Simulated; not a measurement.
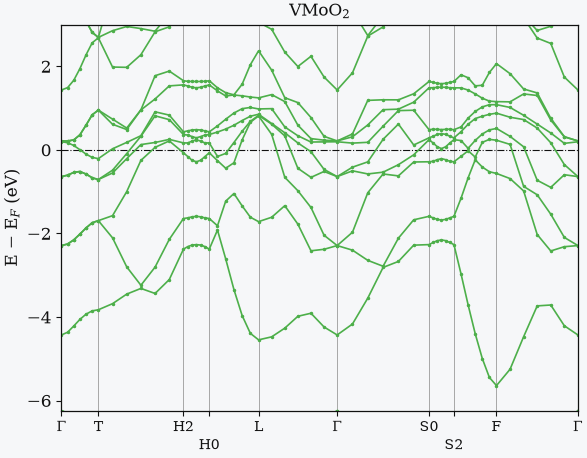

Describe the figure.

Band structure of VMoO2, space group R-3m (No. 166), 4 atoms in the cell. Method: DFT with r2SCAN, PAW plane waves, no spin polarisation, 10×10×10 k mesh, 500 eV cutoff, Fermi-Dirac smearing of 0.1 eV. Energies are counted from the Fermi level. The path runs straight from each named point to the next. The path has few k points, so lines between them are rough.

A metal: bands cross the Fermi level along this path. At Γ the nearest levels lie 0.64 eV below and 0.20 eV above the Fermi level.

The run has no spin polarisation, so a magnetic state may lie lower. The structure was built from a prototype or by substitution, so it need not be a known phase. The atoms aren't at rest in this cell (largest force 2.3 eV/Å), so the relaxed material can differ. The cell is at 24 GPa in this functional.

The run behind this (4 atoms in its input) took 44 s of wall time on one thread (processor not recorded). The program was a development build.
